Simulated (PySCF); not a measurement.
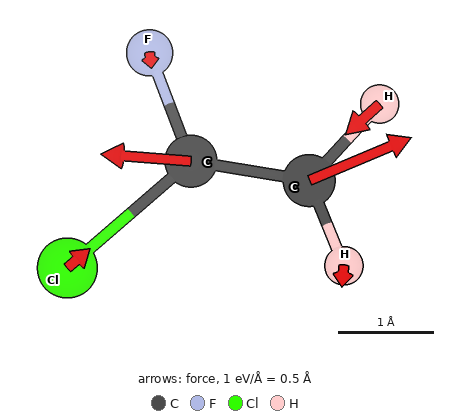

Starting geometry of C2H2ClF with the computed forces as red arrows. Style: ball-and-stick. Shown at a tilt.

The start comes from GFN2-xTB. Its atoms were then displaced at random by about 0.01 Å.

Method: PySCF, PBE0-D3(BJ)/def2-TZVP geometry optimisation, gas phase. 

Is this structure relaxed? If not, where do the atoms go?

Answer. It isn't relaxed: the largest force vector, on a C atom, is 2.36 eV/Å. The final displacements follow the starting forces only in part (cosine between the two patterns 0.57). After 8 geometry steps the energy has fallen by 5.30 kJ/mol. The Cl atom moves most after the best rigid fit: 0.033 Å. By element the largest moves are Cl 0.033 Å, H 0.031 Å, C 0.025 Å, F 0.018 Å. Among the contacts that change: C–H 1.113 → 1.081 Å, C–Cl 1.737 → 1.709 Å, C–C 1.293 → 1.318 Å, C–H 1.067 → 1.078 Å. Bond angles that change, for instance: C–C–H 123.7° → 120.5°, H–C–H 117.1° → 120.1°. The run took 47 s on 1 thread of Arm Neoverse V1, with other jobs on the host.
